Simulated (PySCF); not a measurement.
| atom | x (Å) | y (Å) | z (Å) |
| --- | --- | --- | --- |
| B | 2.2262 | -0.6697 | 0.4224 |
| O | 1.8114 | -0.3125 | -0.7954 |
| C | 0.9078 | 0.6253 | -1.1250 |
| C | -0.2482 | 0.8377 | -0.5037 |
| F | -1.1223 | 1.7444 | -0.9985 |
| O | -0.6864 | 0.2259 | 0.6297 |
| C | -1.9480 | -0.3029 | 0.5998 |
| F | -1.9571 | -1.4800 | -0.0684 |
| F | -2.3032 | -0.5718 | 1.8557 |
| H | 2.9503 | -1.5880 | 0.4389 |
| H | 1.9214 | -0.0748 | 1.3881 |
| H | 1.1517 | 1.2138 | -2.0003 |
| H | -2.7079 | 0.3532 | 0.1391 |

Geometry: GFN2-xTB.

Computed with PBE0/pcSseg-1, SCF density, gas phase, non-relativistic in PySCF.

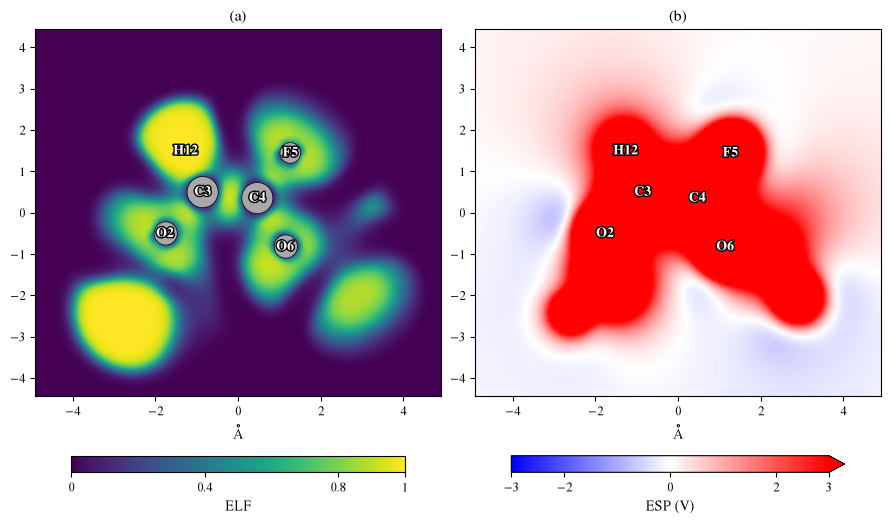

C3H4BF3O2 (SMILES BO/C=C(/F)OC(F)F). (a) ELF; (b) molecular electrostatic potential on the plane of atoms C4, C3 and H12. Grey discs cover the atomic cores in the ELF map.

What do the fields say about this system?

Answer. The plane passes through O, C, F and H nuclei.
C–C (1.33 Å): the ELF peaks at about 0.90 between the atoms: a short, multiple covalent bond.
C–F (1.35 Å): the ELF peaks at about 0.85 between the atoms, as expected for a shared but strongly polarised pair.
C–O (1.34 Å): the ELF peaks at about 0.90 between the atoms, as expected for a polar covalent bond.
C–H (1.08 Å): the ELF climbs to about 1 towards the hydrogen, as it does in any bond to H; a covalent bond by its length.
The ELF also peaks beside F9, O6, O2 and F5, away from the bonds: lone-pair regions.
Outside the dense part of the molecule the potential is most negative (−0.7 V) near O2.

Cost: the PBE0/pcSseg-1 NMR shielding run behind this (13 atoms in its input) took 53 s of wall time on one thread of Arm Neoverse N1, with a peak memory of 0.77 GiB. The host was shared with other jobs, which can slow a run.
